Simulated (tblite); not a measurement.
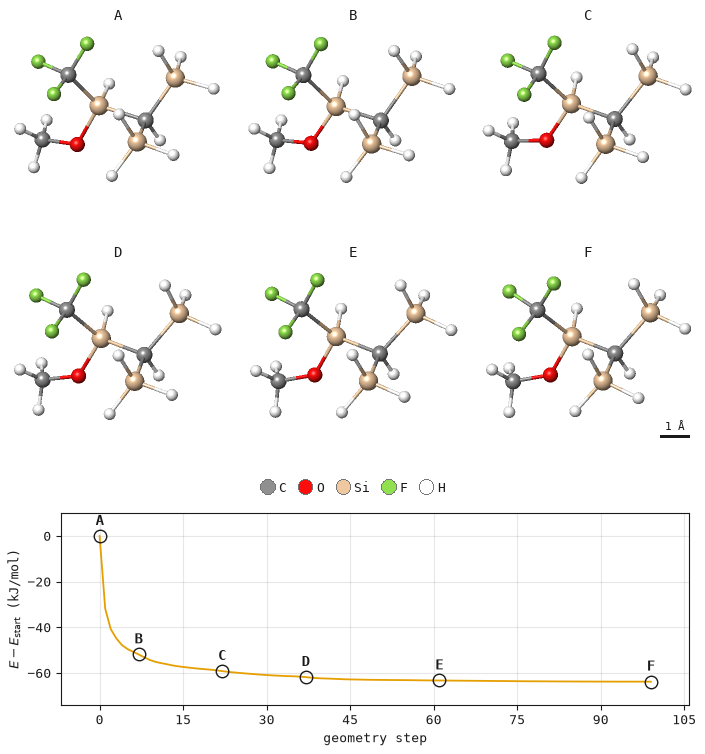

Frames of a relaxation of C3H11F3OSi3, marked on the history of the run. The picture is a ball-and-stick view, seen at a tilt.

These are results of GFN2-xTB geometry optimisation, gas phase (tblite 0.8.0), not measurements. 

**Describe the path.**

The largest move after the best rigid fit is that of an H atom, 0.57 Å. By element the largest moves are H 0.57 Å, F 0.36 Å, Si 0.33 Å, O 0.28 Å, C 0.23 Å. Near-neighbour distances that change, for instance: C–Si 1.815 → 1.919 Å, C–Si 1.857 → 1.955 Å, C–Si 1.828 → 1.909 Å, O–Si 1.674 → 1.613 Å. Bond angles that change, for instance: C–Si–H 105.3° → 119.3°, C–O–Si 118.3° → 132.1°, O–Si–H 103.4° → 112.8°. Over 99 geometry steps the energy falls by 63.7 kJ/mol. From step 0 to 7: a Si atom moves most (0.15 Å), energy −51.8 kJ/mol. From step 7 to 22: H atoms move most (0.15 Å), energy −7.30 kJ/mol. From step 22 to 37: an H atom moves most (0.18 Å), energy −2.62 kJ/mol. From step 37 to 61: an H atom moves most (0.17 Å), energy −1.49 kJ/mol. From step 61 to 99: an F atom moves most (0.16 Å), energy −0.51 kJ/mol.

```
step  E − E(0), kJ/mol
   0              0.00
   1            -31.76
   2            -40.76
   3            -44.80
   4            -47.71
   5            -49.45
   6            -50.66
   7            -51.81
   8            -53.05
   9            -54.22
  10            -55.06
  15            -57.30
  19            -58.30
  24            -59.68
  29            -60.68
  33            -61.23
  38            -61.99
  43            -62.60
  47            -62.85
  52            -63.01
  57            -63.13
  62            -63.25
  66            -63.34
  71            -63.44
  76            -63.56
  80            -63.60
  85            -63.67
  90            -63.71
  94            -63.73
  99            -63.74
```

Time and hardware: the GFN2-xTB geometry optimisation behind this (21 atoms in its input) needed 1.9 s (wall time) on one thread of Arm Neoverse N1, with a peak memory of 0.18 GiB. The host was shared, so the time is rough.
